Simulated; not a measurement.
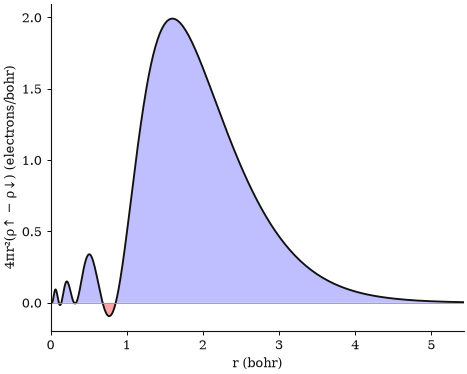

System: Hs⁺ (Z = 108, 107 electrons), configuration [Rn] 5f14 6d7 (high spin). Method: scalar-relativistic Kohn-Sham, HCTH/407, spin-polarised, spherical densities, finite nucleus; computed with the in-house radial solver.

```
Z 108
configuration [Rn] 5f14 6d7
relativity scalar-relativistic
functional hcth_407
spin polarised
nucleus finite rms 5.9666 fm
c 137.035999084
```

Launched within a batch that task.json describes:
```bash
python run_ks.py task.json out
```

The plot shows the radial spin density.

### Read the plot.

The curve integrates to 3 unpaired electrons, held by 6d (+3). Its largest value, 1.99 electrons/bohr, lies near r = 1.6 bohr. Regions of the opposite sign hold 0.011 electrons in all, from the polarisation of filled shells.

Run time: the run behind this took 0.49 s (wall time) on one thread (processor not recorded).
